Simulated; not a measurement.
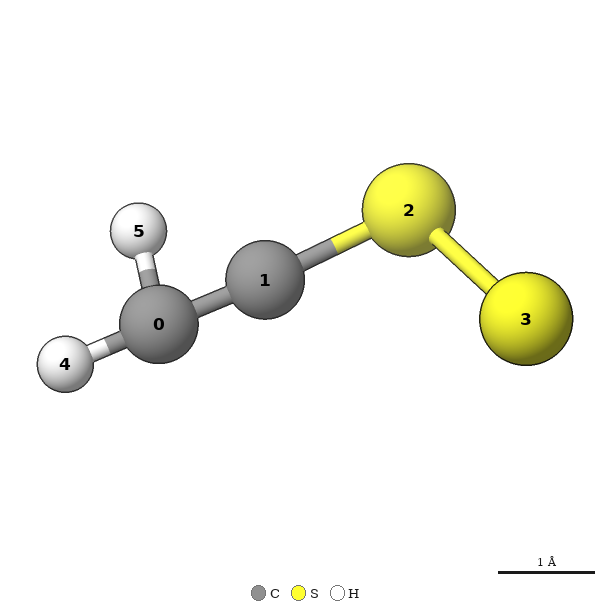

The structure as it stands in the input. Atoms are numbered from 0, in the order of the input.

The calculation was set up as follows.

```yaml
crystal:
  periodic: [false, false, false]
  atoms:
    - {symbol: C, position_ang: [1.706498, 0.567612, -0.017304]}
    - {symbol: C, position_ang: [0.759008, -0.121413, 0.265477]}
    - {symbol: S, position_ang: [-0.501726, -1.113469, 0.752305]}
    - {symbol: S, position_ang: [-1.961106, -0.785027, -0.656498]}
    - {symbol: H, position_ang: [2.541401, 1.175173, -0.275796]}
    - {symbol: H, position_ang: [1.907409, 0.363907, 1.003352]}
basis:
  gaussian: {orbitals: def2-SVP}
hamiltonian: {xc: pbe, dispersion: d4}
relax: {f_tol: 0.03, max_steps: 250}
```

It was started with:

```sh
dft run in.yaml --threads 2 --pin off --events-out ev --progress --plain --max-ram 4352MiB
```

What the program printed (its end):

```
mean field -23754.65186804 eV, -872.9673546692 hartree, gradient 2.1e-5 eV, S^2 0.000000; 1 other end points of the search recorded, 0 dependent functions left out
the calculation of the forces begins
reference -23754.65189288 eV, -872.9673555819 hartree; 23, 23 occupied and 51, 51 virtual orbitals, 842 factors
Total energy: -23754.79649478 eV, -872.9726696038 hartree
Atom 0 at     1.777472     0.566452     0.338710 Å, force     0.005213    -0.017170     0.000035 eV/Å
Atom 1 at     0.781835    -0.288982     0.251899 Å, force     0.004371     0.011760     0.003713 eV/Å
Atom 2 at    -0.397012    -1.388683     0.171637 Å, force    -0.005615     0.003339    -0.006036 eV/Å
Atom 3 at    -2.143773    -0.688470    -0.444669 Å, force    -0.009775    -0.009182     0.000784 eV/Å
Atom 4 at     2.455683     0.755284    -0.515754 Å, force     0.005329     0.003134    -0.005329 eV/Å
Atom 5 at     1.977277     1.131181     1.269712 Å, force     0.000478     0.008119     0.006834 eV/Å
Dipole moment:     0.697810     0.148566     0.155734 e Å
```

Time and hardware: the run behind this (6 atoms in its input) took 16 s on 2 threads of Arm Neoverse V1. The host was shared, and the program was a development build.
